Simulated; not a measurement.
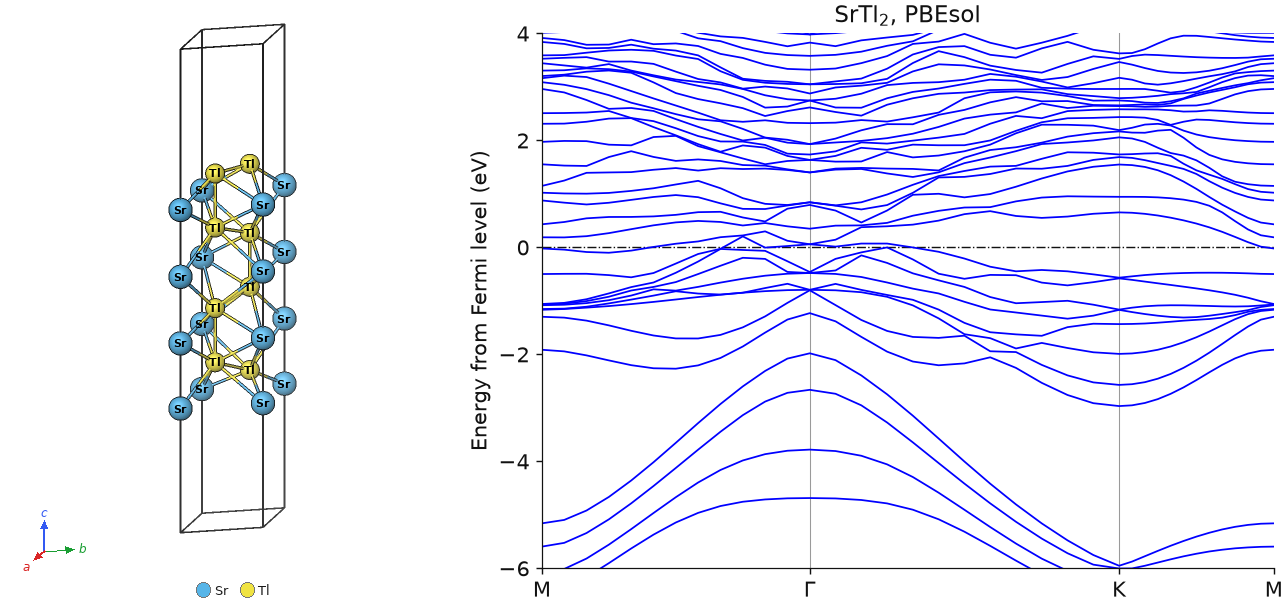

Band structure, beside the structure. Energies are counted from the Fermi level.

The input:

```
crystal:
  lattice:
    - [5.0960686266, 0.0, 0.0]
    - [-2.5480343133, 4.41332489, 0.0]
    - [0.0, 0.0, 29.6439394552]
  atoms:
    - { symbol: Sr, position: [0.0, 0.0, 0.2568082831] }
    - { symbol: Tl, position: [0.3333333333, 0.6666666667, 0.3021324643] }
    - { symbol: Tl, position: [0.6666666667, 0.3333333333, 0.3353053927] }
    - { symbol: Sr, position: [0.0, 0.0, 0.3914757427] }
    - { symbol: Tl, position: [0.6666666667, 0.3333333333, 0.4473470349] }
    - { symbol: Tl, position: [0.3333333333, 0.6666666667, 0.4742161982] }
    - { symbol: Sr, position: [0.0, 0.0, 0.5291156789] }
    - { symbol: Tl, position: [0.3333333333, 0.6666666667, 0.5859359046] }
    - { symbol: Tl, position: [0.6666666667, 0.3333333333, 0.6139388078] }
    - { symbol: Sr, position: [0.0, 0.0, 0.6674535929] }
    - { symbol: Tl, position: [0.6666666667, 0.3333333333, 0.725706445] }
    - { symbol: Tl, position: [0.3333333333, 0.6666666667, 0.7285676943] }
basis:
  ecutwfc: 420
kpoints:
  mp_grid: { grid: [9, 9, 1] }
  band_path:
    path:
      - [0.5, 0, 0]
      - [0, 0, 0]
      - [0.3333333333333, 0.3333333333333, 0]
      - [0.5, 0, 0]
    npoints: 12
hamiltonian:
  xc: pbesol
scf:
  occupations: { method: gaussian, width: 0.1 }
  n_extra_bands: 30
output:
  forces: true
  eigenvalues: true
  populations: true
  fatbands: true
  write_density: true
  write_potential: true
  elf: true
  volumetric_format: npy
efield:
  axis: 3
  dipole_correction: true
  ramp_width: 0.04
```

Launched with:
```bash
dft run input.yaml --threads 4 --pin off --max-ram 10240MiB --backend cpu --events-out ev --progress --plain --runs-dir out
```

> Metal, semiconductor or insulator?

A metal: bands cross the Fermi level along this path.

> By band count a gap could open at this filling. What closes it?

The last band that the electron count would fill rises to 0.20 eV above the Fermi level between M and Γ, leaving holes there, and the next band dips to 0.10 eV below it between M and Γ, holding electrons: an overlap of 0.31 eV, small enough to call it a semimetal.

Spin-orbit coupling is left out, which matters for Tl.

The PBEsol single point behind this (12 atoms in its input) took 2.6 min on 4 threads of Arm Neoverse V1, with a peak memory of 2.7 GiB. The host was shared, and the program was a development build.
